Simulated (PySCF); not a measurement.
C₆H₁₁Ga, SMILES C=C[C@@H]1C[CH2][GaH][CH2]1, singlet, geometry in Å:

```xyz
18

C     -1.8905     0.6881     0.7240
C     -1.4332    -0.3371     0.0194
C     -0.2975    -0.3137    -0.9546
C      0.8067    -1.2551    -0.3912
C      1.2943    -0.7829     0.9864
Ga     1.0520     1.2348     0.7315
C      0.2894     1.0864    -1.1592
H     -2.6948     0.5684     1.4330
H     -1.5553     1.7074     0.5670
H     -1.8630    -1.3205     0.1756
H     -0.6448    -0.7442    -1.9027
H      1.6406    -1.2426    -1.0987
H      0.4200    -2.2768    -0.3508
H      2.3077    -1.1445     1.1782
H      0.6549    -1.1883     1.7775
H      1.3573     2.4868     1.6844
H      1.0306     1.0450    -1.9641
H     -0.4831     1.7951    -1.4674
```

GIAO shifts, PBE0/pcSseg-1 in PySCF, at a GFN2-xTB geometry (no frequency check), against TMS for ¹³C computed at the same level. Gas phase, fully decoupled, line heights follow the number of nuclei, widths are arbitrary (no quadrupolar broadening); values of one conformer, averaged over methyl-type rotors and exact or near symmetry; other conformers aren't averaged in.

Which ¹³C signals does it give?

6 signals.


```csv
δ (ppm),nuclei,atoms
164.2,1,C2
115.1,1,C1
45.3,1,C3
35.7,1,C4
20.5,1,C7
12.0,1,C5
```

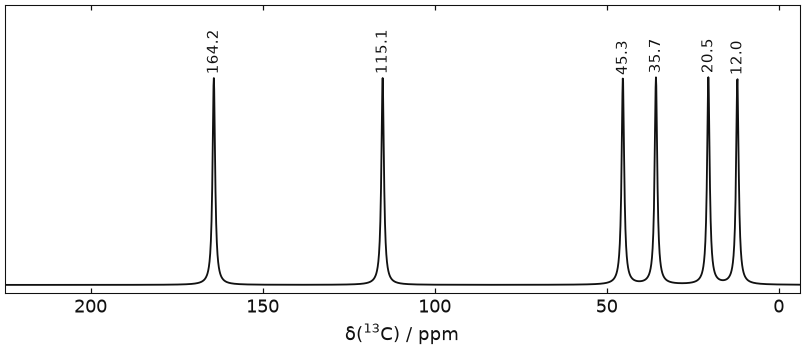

Known limits of this run: the tight-binding geometry is rougher than a DFT one and adds to the error; relativity, spin-orbit coupling included, is left out, which matters for Ga nuclei and their neighbours.

The PBE0/pcSseg-1 NMR shielding run behind this (18 atoms in its input) took 55 s of wall time on one thread of Arm Neoverse N1, with a peak memory of 0.95 GiB. The host was shared, so the time is rough.
